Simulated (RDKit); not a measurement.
## Geometry relaxation, with input and output: C₂H₄F₂S

C₂H₄F₂S, SMILES CSC(F)F, computed with MMFF94 (RDKit 2026.09.1).

The geometry comes from this level: GFN2-xTB.

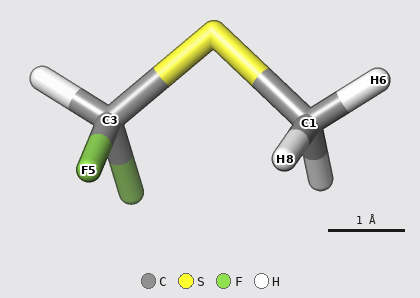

Figure 1. The structure as given in the input (stick view, seen at a tilt; atoms are numbered from 1 in the order of the input).

Input file (job.py)
```python
import json
import numpy as np
from rdkit import Chem
from rdkit.Chem import AllChem
from rdkit.Chem import rdDetermineBonds

m = Chem.MolFromXYZFile("mol.xyz")
rdDetermineBonds.DetermineBonds(m, charge=0)
print("perceived SMILES:", Chem.MolToSmiles(Chem.RemoveHs(m)))
symbols = [a.GetSymbol() for a in m.GetAtoms()]
start = m.GetConformer().GetPositions().copy()

props = AllChem.MMFFGetMoleculeProperties(m, mmffVariant="MMFF94")
ff = AllChem.MMFFGetMoleculeForceField(m, props)
e0 = ff.CalcEnergy()
print(f"start   E = {e0:.5f} kcal/mol")
path, flag, n = [], 1, 0
while flag and n < 2000:
    flag = ff.Minimize(maxIts=20, forceTol=0.0001)
    n += 20
    path.append((n, ff.CalcEnergy(), m.GetConformer().GetPositions().tolist()))
    print(f"{n:5d}   E = {path[-1][1]:.5f} kcal/mol")
print("converged" if flag == 0 else "iteration limit reached")
final = m.GetConformer().GetPositions()
for a, p in zip(symbols, final):
    print(f"{a:<2} {p[0]:11.5f} {p[1]:11.5f} {p[2]:11.5f}")
print(f"energy gained {e0 - path[-1][1]:.4f} kcal/mol")
json.dump(dict(symbols=symbols, start=start.tolist(), start_energy=e0, energy=path[-1][1], final=final.tolist(), path=path, success=flag == 0), open("results.json", "w"))
```

File mol.xyz
```
9

C     -0.897620    -0.252780     1.016780
S      0.289160     1.056960     0.594880
C      0.916080     0.346840    -0.953490
F      1.473900    -0.862450    -0.750900
F     -0.075950     0.158100    -1.845630
H     -1.363540     0.044530     1.949970
H     -0.364780    -1.190540     1.142330
H     -1.642540    -0.324450     0.229400
H      1.665290     1.023790    -1.383330
```

Machine: 1 thread of AMD EPYC (Zen 5), 128 GiB of memory available, shared host.

Command:
```bash
python job.py
```

What the program printed
```
perceived SMILES: CSC(F)F
start   E = -10.23922 kcal/mol
   20   E = -10.86595 kcal/mol
   40   E = -10.86672 kcal/mol
   60   E = -10.86673 kcal/mol
   80   E = -10.86673 kcal/mol
converged
C     -0.87553    -0.23685     1.00311
S      0.29787     1.07001     0.58524
C      0.91741     0.36029    -0.94611
F      1.45529    -0.86306    -0.71346
F     -0.09967     0.17767    -1.82488
H     -1.37607     0.01727     1.94139
H     -0.35818    -1.19050     1.13661
H     -1.63553    -0.33551     0.22362
H      1.67440     1.00069    -1.40553
energy gained 0.6275 kcal/mol
```

Trajectory as extended XYZ (Å, eV, eV/Å), 4 frames, from step=20 to step=80
```
9
Properties=species:S:1:pos:R:3 step=20 energy=-0.47119
C    -0.8758   -0.2366    1.0033
S     0.2977    1.0701    0.5851
C     0.9173    0.3604   -0.9465
F     1.4578   -0.8618   -0.7135
F    -0.1002    0.1750   -1.8244
H    -1.3757    0.0160    1.9425
H    -0.3592   -1.1910    1.1348
H    -1.6365   -0.3328    0.2242
H     1.6747    1.0007   -1.4055
9
Properties=species:S:1:pos:R:3 step=40 energy=-0.47123
C    -0.8756   -0.2368    1.0030
S     0.2979    1.0700    0.5853
C     0.9175    0.3602   -0.9460
F     1.4559   -0.8629   -0.7131
F    -0.0996    0.1770   -1.8246
H    -1.3757    0.0170    1.9416
H    -0.3585   -1.1906    1.1358
H    -1.6360   -0.3348    0.2238
H     1.6741    1.0009   -1.4057
9
Properties=species:S:1:pos:R:3 step=60 energy=-0.47123
C    -0.8755   -0.2369    1.0031
S     0.2979    1.0700    0.5853
C     0.9174    0.3603   -0.9461
F     1.4553   -0.8631   -0.7135
F    -0.0997    0.1777   -1.8249
H    -1.3761    0.0173    1.9414
H    -0.3582   -1.1905    1.1366
H    -1.6355   -0.3355    0.2236
H     1.6744    1.0007   -1.4055
9
Properties=species:S:1:pos:R:3 step=80 energy=-0.47123
C    -0.8755   -0.2369    1.0031
S     0.2979    1.0700    0.5852
C     0.9174    0.3603   -0.9461
F     1.4553   -0.8631   -0.7135
F    -0.0997    0.1777   -1.8249
H    -1.3761    0.0173    1.9414
H    -0.3582   -1.1905    1.1366
H    -1.6355   -0.3355    0.2236
H     1.6744    1.0007   -1.4055
```

Key numbers

- outcome: converged
- total energy: −0.017317 hartree
- peak memory: 0.075 GiB

Cost: the RDKit run behind this (9 atoms in its input) took 0.16 s on one thread of AMD EPYC 9R45 (Zen 5). The machine was shared with other jobs.
